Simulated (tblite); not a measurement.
C₅H₁₂N₂OSi₂: frequency calculation

The run: frequency calculation of C₅H₁₂N₂OSi₂. Method and program: GFN2-xTB harmonic vibrations, gas phase (tblite 0.8.0).

It belongs to a series of runs on one base structure; here: H on Si replaced by NHCOCH3.

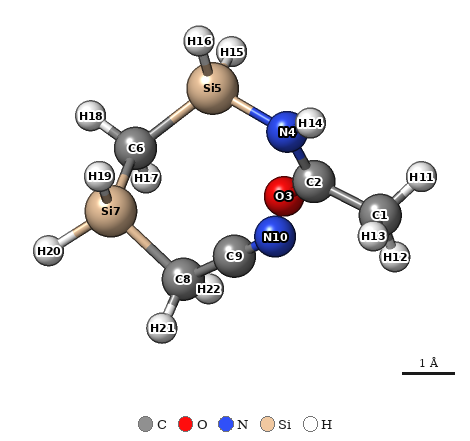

Fig. 1: The structure as given in the input (ball-and-stick view, seen at a tilt; atoms are numbered from 1 in the order of the input).

Input
```
{"job": {"kind": "ir", "xc": "GFN2-xTB", "basis": "xTB"}, "charge": 0, "multiplicity": 1}
C      2.183646     1.928944     0.112289
C      1.691674     0.524314    -0.120010
O      1.944160    -0.416618     0.609774
N      0.929538     0.327082    -1.215780
Si     0.421055    -1.315106    -1.559051
C     -0.614930    -2.101061    -0.168476
Si    -2.084642    -1.112242     0.502891
C     -1.446354     0.459332     1.415768
C     -1.304211     1.553405     0.519608
N     -1.194465     2.422443    -0.219901
H      2.849876     2.216898    -0.699045
H      2.720649     1.983965     1.055351
H      1.339083     2.615463     0.125588
H      0.671372     1.129568    -1.766398
H      1.628816    -2.100225    -1.811173
H     -0.382690    -1.126600    -2.770807
H      0.056520    -2.327323     0.659980
H     -0.984779    -3.058811    -0.532720
H     -3.013809    -0.694923    -0.552610
H     -2.809073    -1.890490     1.520220
H     -2.137471     0.748858     2.208003
H     -0.474372     0.252512     1.866428
```

The first line tells a small driver script what to run in tblite; the rest is the geometry in Å.

Hardware: 1 CPU thread, shared host.

Launched with:
```bash
OMP_NUM_THREADS=1 python <driver script> task.json out
```

Output
```
mode    cm-1     km/mol
  1      34.0      4.92
  2      53.4      8.36
  3      62.6      3.22
  4      95.4      5.06
  5     107.3      5.90
  6     120.2     18.25
  7     132.4      1.65
  8     137.3      2.35
  9     153.3      2.41
 10     174.7      2.17
 11     249.5      9.25
 12     365.0     10.41
 13     373.5      4.17
 14     437.5      8.39
 15     467.5     44.21
 16     478.2     51.10
 17     524.5     69.41
 18     568.3      2.19
 19     572.2      9.75
 20     577.2      4.02
 21     611.6     25.82
 22     638.9     25.87
 23     671.1     88.87
 24     695.9     36.54
 25     711.0     97.69
 26     742.5    174.92
 27     756.8    170.65
 28     770.2    240.03
 29     788.8    281.41
 30     825.9    305.04
 31     852.2    163.21
 32     963.7      5.69
 33    1005.2      7.54
 34    1006.1     30.34
 35    1025.0      5.47
 36    1030.7     14.91
 37    1084.0      1.99
 38    1141.1    101.75
 39    1179.2     94.48
 40    1198.6      1.51
 41    1367.9     65.97
 42    1386.7    480.15
 43    1409.6      9.07
 44    1436.0      4.16
 45    1458.0      9.77
 46    1462.6      6.13
 47    1709.9    306.95
 48    2201.8    365.15
 49    2235.7     58.68
 50    2247.5    522.03
 51    2271.8    268.01
 52    2392.2    290.47
 53    2976.8     12.64
 54    2983.1     20.44
 55    2985.1     10.83
 56    2990.8     19.90
 57    3019.5      9.91
 58    3027.1      2.21
 59    3055.2     10.56
 60    3470.9      5.77
```

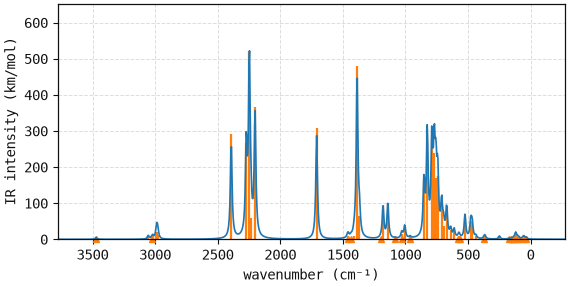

Fig. 2: Harmonic infrared spectrum, unscaled: sticks (degenerate modes added up, dark ones marked on the axis) with a Lorentzian envelope of 16 cm⁻¹ full width, scaled to the tallest stick. 60 modes from 34 to 3471 cm⁻¹, none imaginary. The strongest line is at 2248 cm⁻¹ (522 km/mol).

Results in brief

- outcome: converged
- total energy: −821.6666 eV
- zero-point energy: 99.3140 kcal/mol
- wall time: 1.1 s
- peak memory: 0.18 GiB

Hardware: one thread of Arm Neoverse V2. The machine was shared with other jobs.
